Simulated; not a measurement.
# Heat capacity of TiTe₂ from its phonons

A single layer of TiTe₂ with a hexagonal cell, 3.5 Å from its lowest to its highest nuclei, with a = 3.629 Å in the plane. The phonons behind the curve were computed with LDA by linear response on a 4 × 4 × 1 mesh of wavevectors (a plane-wave cutoff of 420 eV and 20 × 20 × 1 k-points).

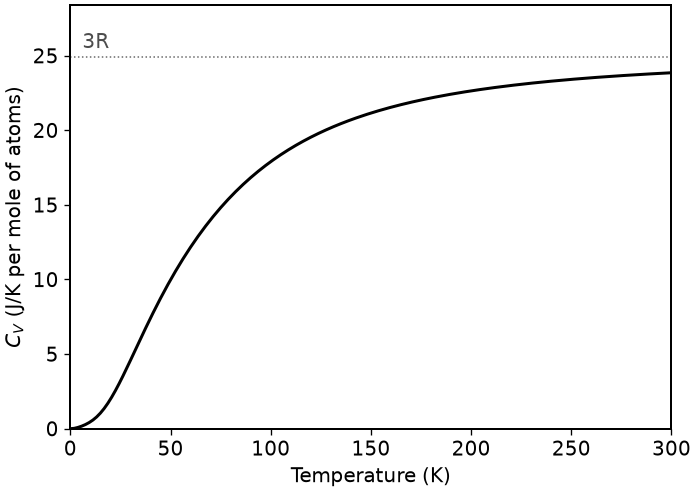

At 300 K the heat capacity is 23.8 J/K per mole of atoms, 96 % of the classical 3R = 24.9. Half of 3R is reached at 62 K and 90 % at 191 K. The highest phonon frequency is 279 cm⁻¹, which corresponds to 401 K: far below that temperature the stiffest modes are hardly excited. The calculation is harmonic and at constant volume, so a measured heat capacity at constant pressure lies somewhat higher at high temperature.

Run time: 23 min on 4 threads of Arm Neoverse V2, shared host (DFPT phonons, LDA, TiTe2, 3 atoms, k-mesh 20×20×1, cutoff 420 eV, q-mesh 4×4×1).
